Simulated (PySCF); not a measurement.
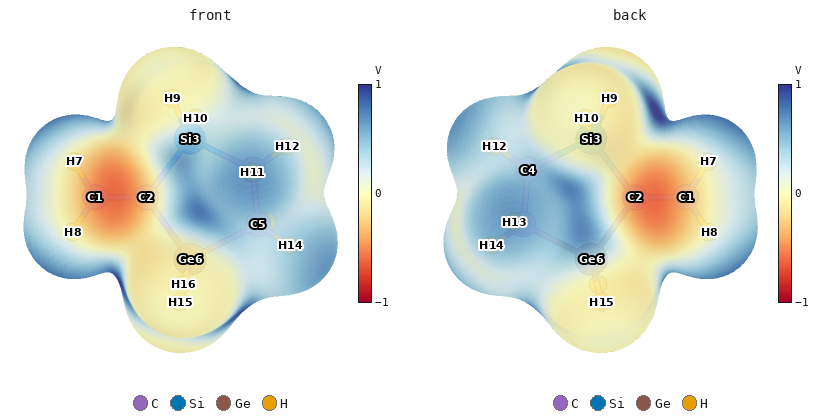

The picture shows: C$_{4}$H$_{10}$GeSi (SMILES C=[C]1[SiH2]C[CH2][GeH2]1). The molecular electrostatic potential painted on the density surface at 0.002 e/bohr³, seen from the front and from behind; the colour scale runs from red (negative) to blue (positive).

Geometry: GFN2-xTB.

Level of theory: PBE0/def2-SVPD, SCF density, gas phase in PySCF 2.14.0.

```yaml
atoms:
  - { symbol: C, position_ang: [2.4629, -0.7114, -0.1512] }
  - { symbol: C, position_ang: [1.1914, -0.3450, -0.0710] }
  - { symbol: Si, position_ang: [-0.2441, -1.4344, 0.5060] }
  - { symbol: C, position_ang: [-1.6159, -0.1190, 0.6645] }
  - { symbol: C, position_ang: [-1.4622, 0.9331, -0.4376] }
  - { symbol: Ge, position_ang: [0.4566, 1.4150, -0.5562] }
  - { symbol: H, position_ang: [2.7925, -1.7024, 0.1301] }
  - { symbol: H, position_ang: [3.2382, -0.0433, -0.4996] }
  - { symbol: H, position_ang: [0.0221, -2.0886, 1.7904] }
  - { symbol: H, position_ang: [-0.5831, -2.4188, -0.5310] }
  - { symbol: H, position_ang: [-1.5218, 0.3696, 1.6373] }
  - { symbol: H, position_ang: [-2.6155, -0.5552, 0.6342] }
  - { symbol: H, position_ang: [-1.7711, 0.5040, -1.3941] }
  - { symbol: H, position_ang: [-2.1139, 1.7888, -0.2545] }
  - { symbol: H, position_ang: [0.8985, 1.9280, -1.9069] }
  - { symbol: H, position_ang: [0.8578, 2.4887, 0.4283] }
```

Which sites attract a positive test charge, and which a negative one?

Answer. A positive charge is drawn to the negative regions and a negative charge to the positive ones. The most negative region (about −0.6 V) lies over the π face of C1 and C2, the most positive (about +1.0 V) over Si3 and Ge6.

How polar is the molecule by this calculation?

Answer. Its dipole moment is 0.33 D.

Timing: the TDDFT PBE0/def2-SVPD run behind this (16 atoms in its input) took 1.9 min on one thread of Intel Xeon at 2.5 GHz, with a peak memory of 0.86 GiB. The host was shared with other jobs, which can slow a run.
